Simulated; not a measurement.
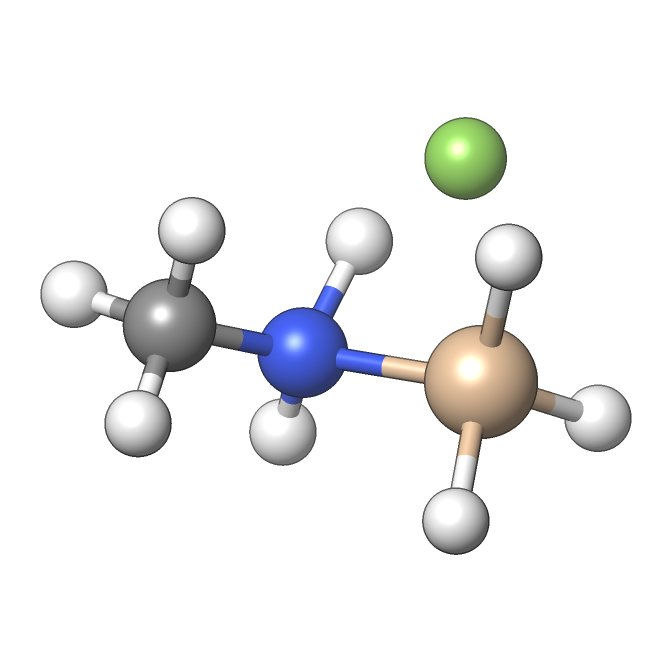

Figure made from data computed with an electronic-structure code.

Colours: silicon light orange, fluorine green, hydrogen white, nitrogen blue, carbon grey.

Geometry: start.

Q: Which formula does it have?

A: CH₈FNSi, 12 atoms: 1 carbon, 8 hydrogen, 1 fluorine, 1 nitrogen and 1 silicon. Judged by distances it falls into 2 fragments: CH8NSi, F.

Q: How many bonds of each kind are drawn?

A: 3 Si–H, 3 C–H, 2 N–H, 1 N–Si, 1 C–N. Sticks follow a distance rule.

The PBE0-D4/def2-SVP run behind this (12 atoms in its input) took 48 s on 4 threads of Arm Neoverse V2. The host was shared, so the time is rough. The program was a development build.
